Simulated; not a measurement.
# Bands of 1T-MgI₂ 3 layers along high-symmetry lines in an electric field

1T-MgI₂ 3 layers; a = 4.127 Å in the plane. Calculated with the PBE functional (a plane-wave cutoff of 420 eV and 12 × 12 × 1 k-points). The field stands at right angles to the layer. Each panel has its zero at its own valence-band top.

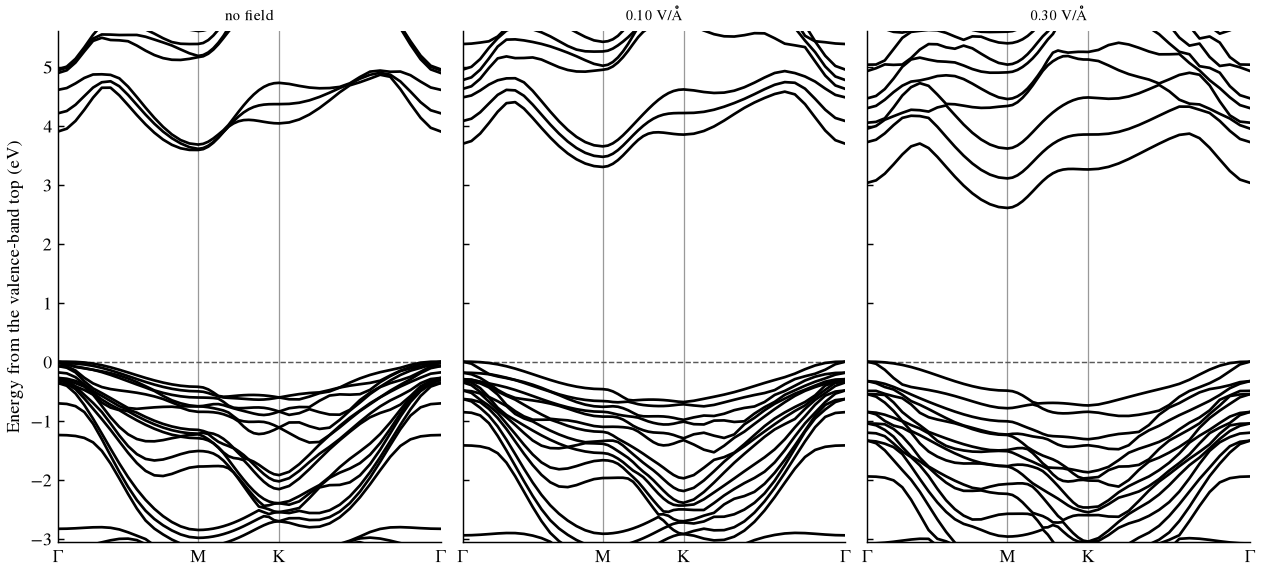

| field | gap on the path (eV) | smallest vertical gap (eV) | valence top | conduction bottom |
| --- | --- | --- | --- | --- |
| no field | 3.59 | 3.90 | Γ | M |
| 0.10 V/Å | 3.30 | 3.69 | Γ | M |
| 0.30 V/Å | 2.61 | 3.03 | Γ | M |

The gap on this path is largest with no field, 3.59 eV, and smallest with 0.30 V/Å, 2.61 eV. Gaps from PBE tend to fall short of measured ones, often by a third or more. Spin–orbit coupling is left out.

Run times and hardware (PBE-D3(BJ), MgI2, 9 atoms, k-mesh 12×12×1, cutoff 420 eV), all on 4 threads of Intel Xeon at 2.50GHz (Skylake/Cascade Lake), shared host:

| run | runs | wall time |
| --- | --- | --- |
| SCF, bands and DOS | 1 | 92 s |
| SCF and bands | 2 | 92 to 96 s each |
